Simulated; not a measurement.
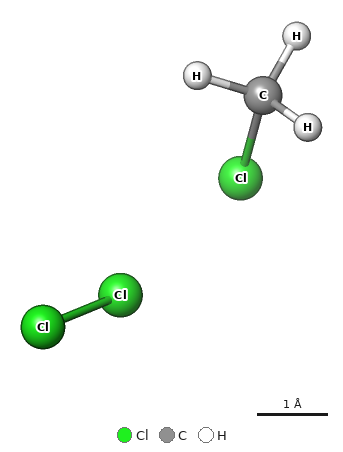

Starting structure of CH$_{3}$Cl$_{3}$ (coarse preliminary run). Style: ball-and-stick. Shown from a free direction.

Computed with RKS PBE-D4/def2-SVP.

The input:
```yaml
crystal:
  periodic: [false, false, false]
  atoms:
    - {symbol: Cl, position_ang: [0.543100, -0.163700, -3.975200]}
    - {symbol: Cl, position_ang: [-0.543100, 0.163700, -2.309100]}
    - {symbol: C, position_ang: [0.146000, -0.015200, 1.296200]}
    - {symbol: Cl, position_ang: [-1.562400, 0.162000, 0.835200]}
    - {symbol: H, position_ang: [0.662900, 0.905400, 1.044300]}
    - {symbol: H, position_ang: [0.561500, -0.852100, 0.743800]}
    - {symbol: H, position_ang: [0.192100, -0.200100, 2.364800]}
basis:
  gaussian: {orbitals: def2-SVP}
hamiltonian: {xc: pbe, dispersion: d4}
relax: {f_tol: 0.03, max_steps: 250}
```

Run as
```bash
dft run in.yaml --threads 4 --pin off --events-out ev --progress --plain --max-ram 9574MiB
```

What does the optimiser find from here?

After 5 geometry steps the energy has fallen by 3.50 kcal/mol. The largest force component goes from 0.94 to 0.012 eV/Å. The largest move after the best rigid fit is that of Cl2, 0.30 Å. By element the largest moves are Cl 0.30 Å, H 0.14 Å, C 0.05 Å. Some distances before and after: Cl2–Cl4 3.305 → 2.791 Å, Cl1–Cl2 2.016 → 2.106 Å, C3–H5 1.085 → 1.104 Å, C3–Cl4 1.778 → 1.796 Å.

Step by step:

| step | E − E(0), kcal/mol | largest force component, eV/Å |
| --- | --- | --- |
| 0 | 0.00 | 0.9434 |
| 1 | -2.73 | 0.4551 |
| 2 | -3.37 | 0.1684 |
| 3 | -3.41 | 0.1254 |
| 4 | -3.49 | 0.0584 |
| 5 | -3.50 | 0.0124 |

Final geometry:

```xyz
7

Cl    0.4134   -0.0740   -3.9313
Cl   -0.4984    0.0551   -2.0372
C     0.1561   -0.0120    1.2520
Cl   -1.4938    0.1779    0.5674
H     0.7328    0.9046    1.0353
H     0.6305   -0.8860    0.7719
H     0.0595   -0.1655    2.3419
```

After the run, drawn alike:

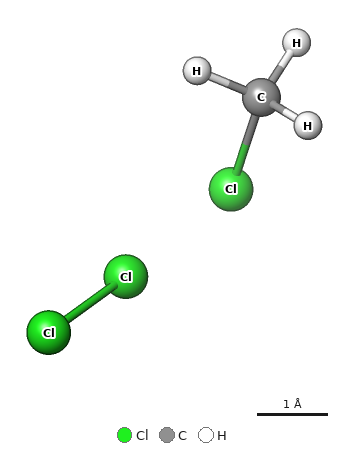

Limits of the set-up: the start holds two separate molecules, 3.3 Å apart at their closest, whose relative position is a soft coordinate.

Run time: the run behind this (7 atoms in its input) took 4.8 s of wall time on 4 threads of Arm Neoverse V1. The host was shared, so the time is rough. The program was a development build.
